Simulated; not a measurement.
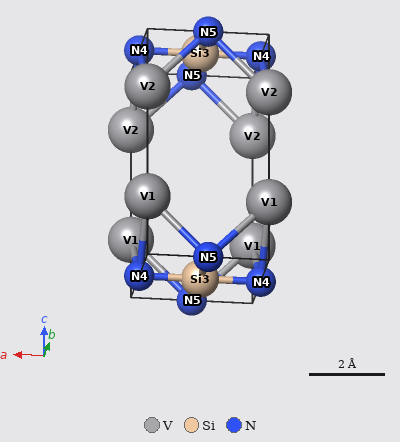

Fig. 1: The input geometry (ball-and-stick view of the cell of the calculation, seen at an oblique angle; atoms are numbered from 1 in the order of the input).

## Run report: V2SiN2, geometry relaxation (part 1 of 2)

- system: V2SiN2 (P4/mmm, 5 atoms in the cell)
- method: DFT PBE, scalar-relativistic, plane waves, PAW, spin-polarised

The structure was made by a generator, so it may or may not be a known phase. Figures and captions count atoms from 1; the log counts them from 0 in places.

**Log**
```
Engine: dft, x86_64-unknown-linux-gnu
Pseudopotentials: kind: paw
Pseudopotential: V, paw, valence charge 13, recommended cutoff 420 eV (normal), V.paw
Pseudopotential: Si, paw, valence charge 4, recommended cutoff 420 eV (normal), Si.paw
Pseudopotential: N, paw, valence charge 5, recommended cutoff 420 eV (normal), N.paw
Functional definition: PBE
  parameter kappa = 0.804
  parameter beta = 0.06672455060314922
  exchange = pbe_x(kappa = kappa, mu = beta*pi^2/3)
  correlation = pbe_c(beta = beta)
Crystal: 5 atoms, lattice volume = 69.241 Å³
Basis set: ecut = 420 eV, 1373 PW (Γ), exchange–correlation on 48×48×90 points (8 copies of the dense FFT grid, shifted against one another)
Bands: 27, of which v1, the nominal top of the filled ones, is band 20 counted from 1 (19 counted from 0)
Symmetry: 16 space group operations
Space group: P4/mmm (ITA 123), of the structure as read, at distance tolerance 4.1e-5 Å
Magnetic group: BNS 123.339 (UNI 999), of the structure as read, at distance tolerance 4.1e-5 Å
k-points: 30 of 144
Non-local potential: V, projectors of the file, l = 0: 3, l = 1: 2, l = 2: 3, l = 3: 1
Non-local potential: Si, projectors of the file, l = 0: 2, l = 1: 2, l = 2: 2
Non-local potential: N, projectors of the file, l = 0: 2, l = 1: 2, l = 2: 1
PAW form: soft (Blöchl's): semilocal exchange-correlation on the pseudo side does not see the compensation charge
PAW one-centre angular grid: V, 590 points (default); XC on 64 Gauss nodes
PAW one-centre angular grid: Si, 110 points (default); XC on 64 Gauss nodes
PAW one-centre angular grid: N, 110 points (default); XC on 64 Gauss nodes
Initial density: superposition of atomic densities (chi_scale 0.1, normalization cell, long waves kept (reshape's long-wave potential 0.66 eV rms))
Starting moments: Σ|m| = 4 μB on 2 of 5 sites
Initial wavefunctions: pseudopotential atomic-orbital guess
Functional: x = pbe(κ = 0.804, μ = 0.2195149727645171), c = pbe(β = 0.06672455060314922)
SCF iter   1: F=—  HF=-7226.815671 eV  |F-HF|=—  |Δ(HF+E_count)|=         —  Δρ=9.42e-2 (↑9.42e-2 ↓4.35e-2)  dr2=1.54e1  dr2_m=7.63e-1  M=5.507 μB ∫|m|=5.756 μB  β_m=1.00  ethr=3.10e-3  ⟨swp⟩=5.1  Hψ=6499  notcnv=0
preconditioner: auto → Kerker (q_TF=auto, 2.490 Å⁻¹)  [metal: Δε(μ)=0.016 eV  Ē_g=6.684 eV  σ=0.100 eV  W_gap=0.09  n_scr=16 (ndim 8)  ℏωp=21.9 eV  f_vac=0.002  D(μ)=4.03/eV (n_scr^D=38)]
spin=Collinear: Kerker preconditioning applied to the charge; magnetization (m = ρ↑ − ρ↓) channel mixes plain (no charge-response kernel on spin).
SCF iter   2: F=—  HF=-7225.263530 eV  |F-HF|=—  |Δ(HF+E_count)|=    1.55e0  Δρ=3.14e-2 (↑3.07e-2 ↓3.14e-2)  dr2=2.69e0  dr2_m=7.24e-2  M=5.246 μB ∫|m|=5.611 μB  β_m=0.30  ethr=3.10e-3  ⟨swp⟩=2.5  Hψ=3577  notcnv=0  defer=59
SCF iter   3: F=—  HF=-7224.926819 eV  |F-HF|=—  |Δ(HF+E_count)|=   3.37e-1  Δρ=1.99e-2 (↑1.98e-2 ↓1.99e-2)  dr2=1.55e0  dr2_m=4.40e-2  M=5.219 μB ∫|m|=5.616 μB  β_m=0.30  ethr=3.10e-3  ⟨swp⟩=2.0  Hψ=2944  notcnv=0  defer=78
SCF iter   4: F=—  HF=-7224.683771 eV  |F-HF|=—  |Δ(HF+E_count)|=   2.43e-1  Δρ=1.53e-2 (↑1.53e-2 ↓8.62e-3)  dr2=5.25e-1  dr2_m=5.75e-2  M=5.111 μB ∫|m|=5.505 μB  β_m=0.30  ethr=3.10e-3  ⟨swp⟩=2.0  Hψ=2601  notcnv=0  defer=81
SCF iter   5: F=—  HF=-7224.640376 eV  |F-HF|=—  |Δ(HF+E_count)|=   4.34e-2  Δρ=6.51e-3 (↑5.03e-3 ↓6.51e-3)  dr2=2.86e-2  dr2_m=1.35e-2  M=5.192 μB ∫|m|=5.568 μB  β_m=1.00  ethr=1.31e-3  ⟨swp⟩=2.2  Hψ=2586  notcnv=0  defer=78
SCF iter   6: F=—  HF=-7224.668800 eV  |F-HF|=—  |Δ(HF+E_count)|=   2.84e-2  Δρ=3.03e-3 (↑2.68e-3 ↓3.03e-3)  dr2=1.88e-2  dr2_m=4.08e-4  M=5.227 μB ∫|m|=5.621 μB  β_m=1.00  ethr=7.16e-5  ⟨swp⟩=2.1  Hψ=2398  notcnv=0  defer=78
SCF iter   7: F=—  HF=-7224.668079 eV  |F-HF|=—  |Δ(HF+E_count)|=   7.22e-4  Δρ=2.31e-3 (↑2.31e-3 ↓9.34e-4)  dr2=5.67e-3  dr2_m=7.28e-4  M=5.264 μB ∫|m|=5.672 μB  β_m=1.00  ethr=4.71e-5  ⟨swp⟩=3.0  Hψ=2980  notcnv=0  defer=78
SCF iter   8: F=—  HF=-7224.668968 eV  |F-HF|=—  |Δ(HF+E_count)|=   8.89e-4  Δρ=7.12e-4 (↑7.12e-4 ↓6.67e-4)  dr2=1.07e-3  dr2_m=1.40e-5  M=5.264 μB ∫|m|=5.676 μB  β_m=1.00  ethr=1.42e-5  ⟨swp⟩=1.6  Hψ=1621  notcnv=0  defer=78
SCF iter   9: F=—  HF=-7224.669744 eV  |F-HF|=—  |Δ(HF+E_count)|=   7.76e-4  Δρ=8.28e-4 (↑8.28e-4 ↓4.75e-4)  dr2=1.21e-3  dr2_m=2.91e-5  M=5.262 μB ∫|m|=5.672 μB  β_m=0.30  ethr=2.67e-6  ⟨swp⟩=2.0  Hψ=2069  notcnv=0  defer=78
Mixer restart at iter 9: flushing history
spin-set hold released at iteration 9 (site moments contracting): the magnetisation degrees of freedom join the quasi-Newton model from the next iteration; the mixer history was flushed
SCF iter  10: F=—  HF=-7224.670531 eV  |F-HF|=—  |Δ(HF+E_count)|=   7.87e-4  Δρ=2.83e-4 (↑2.83e-4 ↓2.65e-4)  dr2=1.51e-4  dr2_m=6.21e-6  M=5.266 μB ∫|m|=5.677 μB  β_m=0.52  ethr=2.67e-6  ⟨swp⟩=1.8  Hψ=1702  notcnv=0  defer=78
SCF iter  11: F=—  HF=-7224.671349 eV  |F-HF|=—  |Δ(HF+E_count)|=   8.18e-4  Δρ=4.04e-4 (↑4.04e-4 ↓2.12e-4)  dr2=2.78e-4  dr2_m=9.74e-6  M=5.266 μB ∫|m|=5.677 μB  β_m=0.51  ethr=3.79e-7  ⟨swp⟩=2.0  Hψ=2771  notcnv=0  defer=77
SCF iter  12: F=—  HF=-7224.671395 eV  |F-HF|=—  |Δ(HF+E_count)|=   4.65e-5  Δρ=1.24e-4 (↑1.24e-4 ↓5.49e-5)  dr2=5.69e-6  dr2_m=3.79e-6  M=5.269 μB ∫|m|=5.681 μB  β_m=0.76  ethr=3.79e-7  ⟨swp⟩=2.1  Hψ=2013  notcnv=0  defer=77
SCF iter  13: F=—  HF=-7224.671924 eV  |F-HF|=—  |Δ(HF+E_count)|=   5.29e-4  Δρ=3.39e-5 (↑3.39e-5 ↓2.01e-5)  dr2=1.67e-6  dr2_m=1.12e-7  M=5.269 μB ∫|m|=5.681 μB  β_m=0.84  ethr=1.42e-8  ⟨swp⟩=2.0  Hψ=2753  notcnv=0  defer=77
SCF iter  14: F=—  HF=-7224.671925 eV  |F-HF|=—  |Δ(HF+E_count)|=   2.43e-7  Δρ=7.59e-6 (↑7.59e-6 ↓7.39e-6)  dr2=2.17e-7  dr2_m=5.58e-9  M=5.269 μB ∫|m|=5.681 μB  β_m=0.92  ethr=4.18e-9  ⟨swp⟩=2.1  Hψ=1992  notcnv=0  defer=77
SCF iter  15: F=—  HF=-7224.671925 eV  |F-HF|=—  |Δ(HF+E_count)|=   8.25e-8  Δρ=1.14e-5 (↑1.14e-5 ↓3.01e-6)  dr2=1.45e-7  dr2_m=1.71e-8  M=5.269 μB ∫|m|=5.681 μB  β_m=0.96  ethr=2.50e-10  ⟨swp⟩=7.4  Hψ=6343  notcnv=0
SCF iter  16: F=-7224.671925 eV  HF=-7224.671925 eV  |F-HF|=1.69e-10  |Δ(HF+E_count)|=   7.07e-9  Δρ=1.81e-6 (↑1.81e-6 ↓1.06e-6)  dr2=3.93e-9  dr2_m=5.43e-10  M=5.269 μB ∫|m|=5.681 μB  ethr=2.50e-10  ⟨swp⟩=4.2  Hψ=4829  notcnv=0
SCF 1 converged in 16 iterations: F = -7224.671925 eV  dr2 = 3.93e-9
  greatest PAW one-centre occupation: 0.999 electrons in one spin orbital (limit 2), on the V atom at site 1 (counted from 0), in its partial waves of l = 0
relax step   1: F+E_penalty+E_count = -7224.67192465 eV  Δ(F+E_penalty+E_count) = +0.000e0 eV  max|allowed force component| = 1.519e0 eV/Å  Δτ_max = 0.0000 Å  P = +14.924 GPa  Ω = 69.241 Å³  (16 SCF iters, dr2 threshold 1.00e-7 eV, accepted)
Crystal: 5 atoms, lattice volume = 69.649 Å³
Basis set: ecut = 420 eV, 1341 PW (Γ), exchange–correlation on 48×48×90 points (8 copies of the dense FFT grid, shifted against one another)
Initial density: handed on by an earlier stage of this run
Starting moments: Σ|m| = 4 μB on 2 of 5 sites; this step starts from the density that it was given
Initial wavefunctions: those handed on with the density
iter 1 solved again at ethr=5.35e-4 eV; its pass at ethr=3.10e-3 eV (dr2=2.14e-1 eV) is discarded
SCF iter   1: F=—  HF=-7226.022198 eV  |F-HF|=—  |Δ(HF+E_count)|=         —  Δρ=1.11e-2 (↑1.11e-2 ↓7.23e-3)  dr2=2.14e-1  dr2_m=1.79e-2  M=5.096 μB ∫|m|=5.501 μB  β_m=0.30  ethr=5.35e-4  ⟨swp⟩=1.0  Hψ=8452  notcnv=0
preconditioner: auto → Kerker (q_TF=auto, 2.487 Å⁻¹)  [metal: Δε(μ)=0.033 eV  Ē_g=8.118 eV  σ=0.100 eV  W_gap=0.18  n_scr=16 (ndim 8)  ℏωp=21.8 eV  f_vac=0.000  D(μ)=3.06/eV (n_scr^D=28)]
spin=Collinear: Kerker preconditioning applied to the charge; magnetization (m = ρ↑ − ρ↓) channel mixes plain (no charge-response kernel on spin).
SCF iter   2: F=—  HF=-7226.006210 eV  |F-HF|=—  |Δ(HF+E_count)|=   1.60e-2  Δρ=8.56e-3 (↑8.56e-3 ↓5.34e-3)  dr2=1.34e-1  dr2_m=1.24e-2  M=5.056 μB ∫|m|=5.462 μB  β_m=0.65  ethr=5.35e-4  ⟨swp⟩=1.1  Hψ=1627  notcnv=0
SCF iter   3: F=—  HF=-7225.989906 eV  |F-HF|=—  |Δ(HF+E_count)|=   1.63e-2  Δρ=4.14e-3 (↑4.14e-3 ↓2.57e-3)  dr2=3.23e-2  dr2_m=7.17e-4  M=4.989 μB ∫|m|=5.418 μB  β_m=0.56  ethr=3.35e-4  ⟨swp⟩=2.4  Hψ=2749  notcnv=0
SCF iter   4: F=—  HF=-7225.985157 eV  |F-HF|=—  |Δ(HF+E_count)|=   4.75e-3  Δρ=2.07e-3 (↑2.07e-3 ↓1.05e-3)  dr2=5.26e-3  dr2_m=9.22e-4  M=4.928 μB ∫|m|=5.355 μB  β_m=0.71  ethr=8.08e-5  ⟨swp⟩=2.3  Hψ=2692  notcnv=0  defer=67
SCF iter   5: F=—  HF=-7225.984971 eV  |F-HF|=—  |Δ(HF+E_count)|=   1.87e-4  Δρ=4.83e-4 (↑4.83e-4 ↓2.99e-4)  dr2=4.01e-4  dr2_m=4.45e-5  M=4.915 μB ∫|m|=5.345 μB  β_m=0.81  ethr=1.31e-5  ⟨swp⟩=1.8  Hψ=1923  notcnv=0  defer=67
SCF iter   6: F=—  HF=-7225.984963 eV  |F-HF|=—  |Δ(HF+E_count)|=   7.34e-6  Δρ=1.50e-4 (↑1.50e-4 ↓8.71e-5)  dr2=6.54e-5  dr2_m=2.81e-6  M=4.914 μB ∫|m|=5.343 μB  β_m=0.88  ethr=1.00e-6  ⟨swp⟩=2.4  Hψ=2459  notcnv=0  defer=67
SCF iter   7: F=—  HF=-7225.984962 eV  |F-HF|=—  |Δ(HF+E_count)|=   1.98e-6  Δρ=5.64e-5 (↑5.64e-5 ↓5.33e-5)  dr2=1.30e-5  dr2_m=7.04e-8  M=4.913 μB ∫|m|=5.342 μB  β_m=0.94  ethr=1.64e-7  ⟨swp⟩=2.0  Hψ=2028  notcnv=0  defer=67
SCF iter   8: F=—  HF=-7225.984962 eV  |F-HF|=—  |Δ(HF+E_count)|=   1.63e-7  Δρ=2.65e-5 (↑2.65e-5 ↓1.84e-5)  dr2=1.11e-6  dr2_m=7.03e-8  M=4.913 μB ∫|m|=5.341 μB  β_m=0.97  ethr=3.26e-8  ⟨swp⟩=2.0  Hψ=2232  notcnv=0  defer=67
iter 9 did not close the SCF: its close was put off until two iterations running show no level that it waits for move by more than its bar (scf_convergence_deferred on its scf_iter line)
SCF iter   9: F=-7225.984962 eV  HF=-7225.984962 eV  |F-HF|=2.47e-8  |Δ(HF+E_count)|=   2.95e-7  Δρ=7.56e-6 (↑7.56e-6 ↓5.26e-6)  dr2=6.22e-8  dr2_m=1.20e-8  M=4.913 μB ∫|m|=5.341 μB  β_m=0.99  ethr=1.25e-9  ⟨swp⟩=6.6  Hψ=6133  notcnv=0
iter 10 did not close the SCF: its close was put off until two iterations running show no level that it waits for move by more than its bar (scf_convergence_deferred on its scf_iter line)
SCF iter  10: F=-7225.984962 eV  HF=-7225.984962 eV  |F-HF|=1.48e-9  |Δ(HF+E_count)|=   5.06e-8  Δρ=2.33e-6 (↑1.81e-6 ↓2.33e-6)  dr2=1.20e-8  dr2_m=4.99e-10  M=4.913 μB ∫|m|=5.341 μB  β_m=0.99  ethr=1.55e-10  ⟨swp⟩=1.5  Hψ=4575  notcnv=0
SCF iter  11: F=-7225.984962 eV  HF=-7225.984962 eV  |F-HF|=9.09e-10  |Δ(HF+E_count)|=   7.11e-9  Δρ=1.68e-6 (↑1.68e-6 ↓6.53e-7)  dr2=2.14e-9  dr2_m=5.66e-10  M=4.912 μB ∫|m|=5.341 μB  ethr=3.00e-11  ⟨swp⟩=1.0  Hψ=4171  notcnv=0
SCF 2 converged in 11 iterations: F = -7225.984962 eV  dr2 = 2.14e-9
relax step   2: F+E_penalty+E_count = -7225.98496203 eV  Δ(F+E_penalty+E_count) = -1.313e0 eV  max|allowed force component| = 1.570e0 eV/Å  Δτ_max = 0.0508 Å  P = +6.370 GPa  Ω = 69.649 Å³  energy of the carried Pulay correction = -6.282e-4 eV  (11 SCF iters, dr2 threshold 5.00e-7 eV, accepted)
[... from here on the SCF iterations and repeated set-up lines of each step are left out, up to the last step ...]
SCF 3 converged in 9 iterations: F = -7226.899922 eV  dr2 = 1.47e-7
relax step   3: F+E_penalty+E_count = -7226.89992206 eV  Δ(F+E_penalty+E_count) = -9.150e-1 eV  max|allowed force component| = 2.009e-1 eV/Å  Δτ_max = 0.1138 Å  P = +3.761 GPa  Ω = 69.083 Å³  energy of the carried Pulay correction = +2.438e-4 eV  (9 SCF iters, dr2 threshold 5.00e-7 eV, accepted)
SCF 4 converged in 11 iterations: F = -7227.315966 eV  dr2 = 1.28e-9
relax step   4: F+E_penalty+E_count = -7227.31596576 eV  Δ(F+E_penalty+E_count) = -4.160e-1 eV  max|allowed force component| = 1.036e-1 eV/Å  Δτ_max = 0.0149 Å  P = -0.092 GPa  Ω = 67.252 Å³  energy of the carried Pulay correction = +3.115e-3 eV  (11 SCF iters, dr2 threshold 5.00e-7 eV, accepted)
SCF 5 converged in 11 iterations: F = -7227.606436 eV  dr2 = 9.67e-9
relax step   5: F+E_penalty+E_count = -7227.60643580 eV  Δ(F+E_penalty+E_count) = -2.905e-1 eV  max|allowed force component| = 6.871e-1 eV/Å  Δτ_max = 0.0339 Å  P = -0.693 GPa  Ω = 64.635 Å³  energy of the carried Pulay correction = +7.356e-3 eV  (11 SCF iters, dr2 threshold 5.00e-7 eV, accepted)
SCF 6 converged in 8 iterations: F = -7227.723462 eV  dr2 = 2.83e-7
relax step   6: F+E_penalty+E_count = -7227.72346229 eV  Δ(F+E_penalty+E_count) = -1.170e-1 eV  max|allowed force component| = 2.265e-1 eV/Å  Δτ_max = 0.1029 Å  P = +0.917 GPa  Ω = 61.144 Å³  energy of the carried Pulay correction = +1.328e-2 eV  (8 SCF iters, dr2 threshold 5.00e-7 eV, accepted)
SCF 7 converged in 7 iterations: F = -7227.732388 eV  dr2 = 5.33e-8
relax step   7: F+E_penalty+E_count = -7227.73238809 eV  Δ(F+E_penalty+E_count) = -8.926e-3 eV  max|allowed force component| = 8.632e-2 eV/Å  Δτ_max = 0.0137 Å  P = +0.283 GPa  Ω = 61.705 Å³  energy of the carried Pulay correction = +1.230e-2 eV  (7 SCF iters, dr2 threshold 5.00e-7 eV, accepted)
SCF 8 converged in 5 iterations: F = -7227.733272 eV  dr2 = 4.08e-7
relax step   8: F+E_penalty+E_count = -7227.73327235 eV  Δ(F+E_penalty+E_count) = -8.843e-4 eV  max|allowed force component| = 4.668e-3 eV/Å  Δτ_max = 0.0078 Å  P = +0.013 GPa  Ω = 61.985 Å³  energy of the carried Pulay correction = +1.182e-2 eV  (5 SCF iters, dr2 threshold 5.00e-7 eV, accepted)
SCF 9 converged in 8 iterations: F = -7227.756367 eV  dr2 = 9.25e-11
relax step   9: F+E_penalty+E_count = -7227.75636741 eV  Δ(F+E_penalty+E_count) = -2.310e-2 eV  max|allowed force component| = 2.200e-3 eV/Å  Δτ_max = 0.0000 Å  P = +0.594 GPa  Ω = 61.985 Å³  stress off target by 9.61e-1 GPa  SCF on the basis re-selected at this cell (its energy is not comparable with the rows above)  (8 SCF iters)
SCF 10 converged in 5 iterations: F = -7227.756759 eV  dr2 = 1.28e-7
relax step  10: F+E_penalty+E_count = -7227.75675900 eV  Δ(F+E_penalty+E_count) = -3.916e-4 eV  max|allowed force component| = 2.996e-3 eV/Å  Δτ_max = 0.0000 Å  P = +0.424 GPa  Ω = 62.015 Å³  energy of the carried Pulay correction = -6.512e-5 eV  (5 SCF iters, dr2 threshold 5.00e-7 eV, accepted)
SCF 11 converged in 5 iterations: F = -7227.756730 eV  dr2 = 7.58e-8
relax step  11: F+E_penalty+E_count = -7227.75673024 eV  Δ(F+E_penalty+E_count) = +2.876e-5 eV  max|allowed force component| = 2.474e-3 eV/Å  Δτ_max = 0.0004 Å  P = -0.013 GPa  Ω = 62.156 Å³  energy of the carried Pulay correction = -3.600e-4 eV  (5 SCF iters, dr2 threshold 5.00e-7 eV, accepted)
iter 1 solved again at ethr=5.99e-7 eV; its pass at ethr=3.10e-3 eV (dr2=2.40e-4 eV) is discarded
SCF iter   1: F=—  HF=-7227.757125 eV  |F-HF|=—  |Δ(HF+E_count)|=         —  Δρ=3.25e-5 (↑3.25e-5 ↓1.74e-5)  dr2=1.14e-7  dr2_m=5.51e-8  M=2.339 μB ∫|m|=2.577 μB  β_m=0.30  ethr=5.99e-7  ⟨swp⟩=3.1  Hψ=11296  notcnv=0
eigensolver tolerance schedule: the retry pair's looser diagonalisation over-reported the residual by 2095.31 of it (diagonalisation noise at 0.68 of the residual, at the tolerance the schedule requests for it); recorded, not acted on — ethr = c·dr2/N_el stays at c = 1.0e-1
preconditioner: auto → Kerker (q_TF=auto, 2.535 Å⁻¹)  [metal: Δε(μ)=0.043 eV  Ē_g=8.385 eV  σ=0.100 eV  W_gap=0.23  n_scr=18 (ndim 8)  ℏωp=23.1 eV  f_vac=0.000  D(μ)=1.73/eV (n_scr^D=14)]
spin=Collinear: Kerker preconditioning applied to the charge; magnetization (m = ρ↑ − ρ↓) channel mixes plain (no charge-response kernel on spin).
SCF iter   2: F=—  HF=-7227.757133 eV  |F-HF|=—  |Δ(HF+E_count)|=   7.21e-6  Δρ=2.30e-5 (↑2.30e-5 ↓1.27e-5)  dr2=6.92e-8  dr2_m=2.90e-8  M=2.339 μB ∫|m|=2.577 μB  β_m=0.65  ethr=2.86e-10  ⟨swp⟩=2.8  Hψ=2925  notcnv=0
SCF iter   3: F=—  HF=-7227.757138 eV  |F-HF|=—  |Δ(HF+E_count)|=   5.46e-6  Δρ=3.39e-6 (↑3.39e-6 ↓1.69e-6)  dr2=1.33e-8  dr2_m=8.87e-10  M=2.339 μB ∫|m|=2.577 μB  β_m=0.63  ethr=1.73e-10  ⟨swp⟩=2.0  Hψ=2300  notcnv=0
SCF iter   4: F=-7227.757138 eV  HF=-7227.757138 eV  |F-HF|=1.65e-8  |Δ(HF+E_count)|=   1.51e-8  Δρ=1.43e-6 (↑1.43e-6 ↓1.35e-6)  dr2=2.85e-9  dr2_m=2.32e-10  M=2.339 μB ∫|m|=2.577 μB  ethr=8.00e-12  ⟨swp⟩=3.6  Hψ=5979  notcnv=0
SCF 12 converged in 4 iterations: F = -7227.757138 eV  dr2 = 2.85e-9
relax step  12: F+E_penalty+E_count = -7227.75713800 eV  Δ(F+E_penalty+E_count) = -4.078e-4 eV  max|allowed force component| = 2.376e-3 eV/Å  Δτ_max = 0.0000 Å  P = -0.005 GPa  Ω = 62.156 Å³  stress off target by 2.11e-2 GPa  SCF on the basis re-selected at this cell (its energy is not comparable with the rows above)  (4 SCF iters)
```

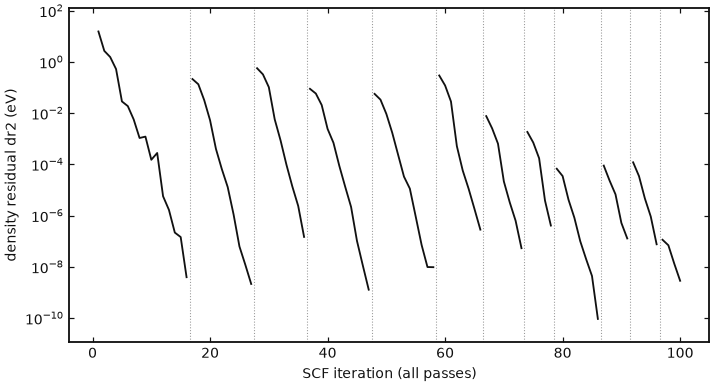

Fig. 2: Convergence of the self-consistent field: density residual dr2 against the SCF iteration. The dotted lines part the SCF passes of the relaxation: geometry steps, rejected trials and re-solves on a re-selected basis. The 12 passes take 4 to 16 iterations each, 100 in all.

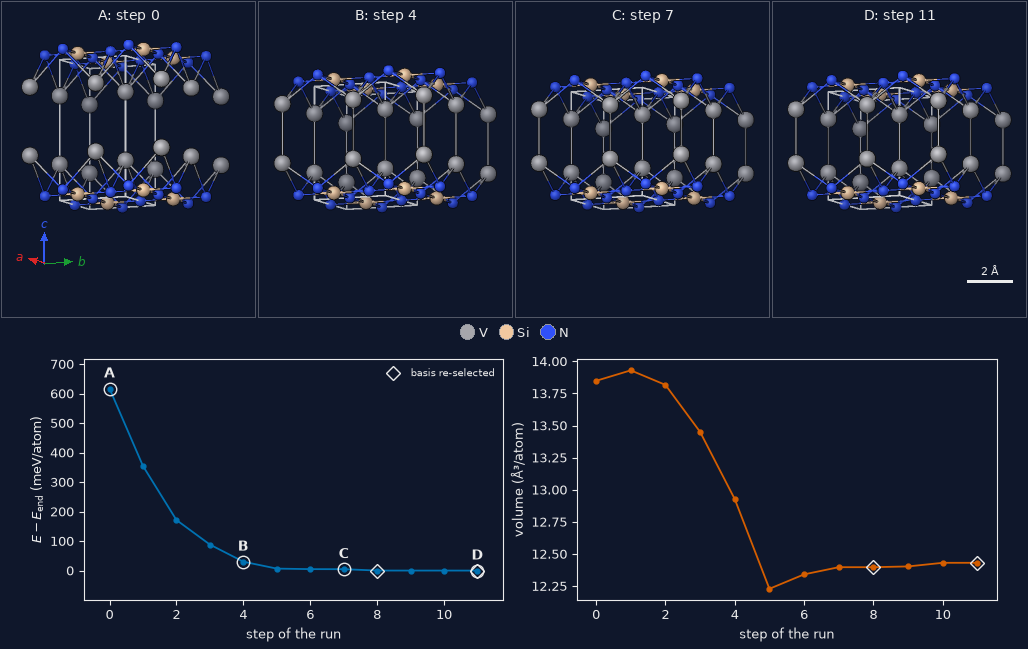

Fig. 3: Frames of the relaxation (ball-and-stick view of the cell of the calculation, repeated 2 × 2 × 1, seen at an oblique angle) above the curves, on which the letters mark them (the first geometry is step 0 here and step 1 in the log).

Timing: the PBE cell relaxation behind this (5 atoms in its input) needed 67 s on one thread of Intel Xeon Platinum 8375C (Ice Lake), with a peak memory of 0.44 GiB. Launch command: `dft run input.yaml --threads 1 --pin off --max-ram 2560MiB --backend cpu --events-out ev --progress --plain --runs-dir out`. The host was shared, and the program was a development build.
